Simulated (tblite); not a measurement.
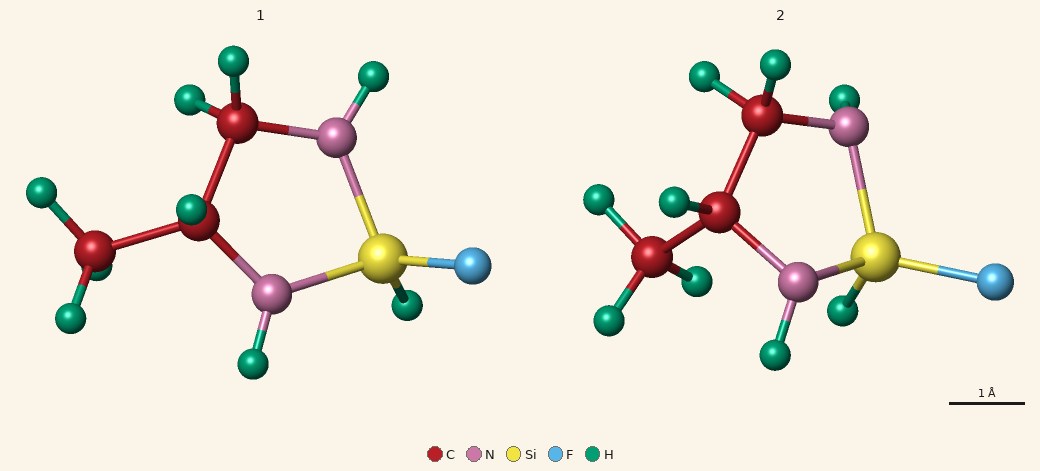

Two geometries of C3H9FN2Si (charge +1, multiplicity 2), drawn at one scale. One is the start of a relaxation, the other its converged end. Style: ball-and-stick. Shown at a tilt.

Level of theory: GFN2-xTB geometry optimisation, gas phase (tblite). 

### Which of the two is the end point?

Structure 1 is the relaxed one. The energy falls by 146.3 kJ/mol in 109 geometry steps. The atom that moves furthest after the best rigid fit is an H atom (1.15 Å). By element the largest moves are H 1.15 Å, N 0.75 Å, F 0.72 Å, C 0.61 Å, Si 0.37 Å. Some distances before and after: F–Si 1.663 → 1.588 Å, C–C 1.475 → 1.530 Å, N–Si 1.790 → 1.740 Å, C–C 1.491 → 1.536 Å. Among the angles between lasting bonds that change: C–N–Si 98.1° → 118.3°, C–N–Si 103.7° → 117.5°, Si–N–H 113.8° → 126.1°.

Time and hardware: the GFN2-xTB geometry optimisation behind this (16 atoms in its input) took 0.73 s on one thread of Arm Neoverse V1, with a peak memory of 0.18 GiB. The host was shared with other jobs.
